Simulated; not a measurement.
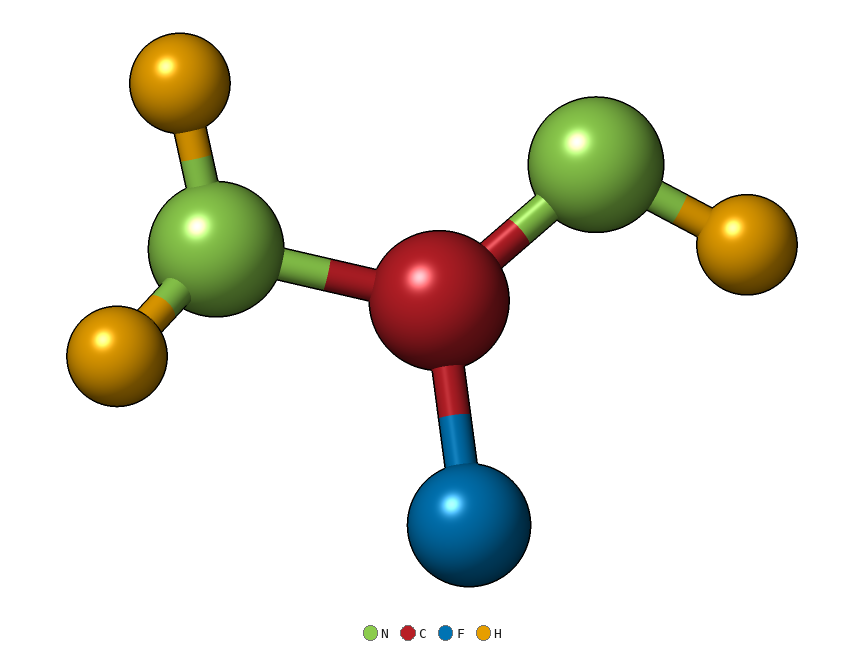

Source: calculation with the program.

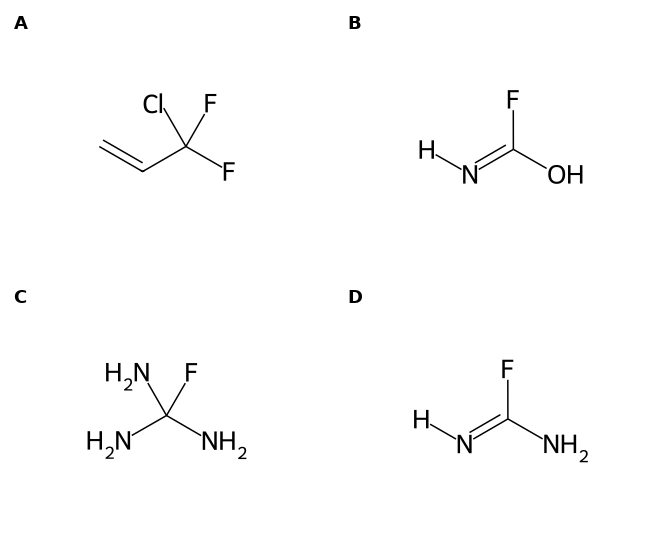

Which structural formula matches the 3D model?

D, `[H]/N=C(/N)F`.

Timing: 4 timed runs behind this (inputs of 6 to 11 atoms) needed 9.5 to 21 s of wall time each, on 2 to 4 threads of Arm Neoverse V1 or Arm Neoverse V2 (where recorded). Some hosts were shared, and the program was a development build.
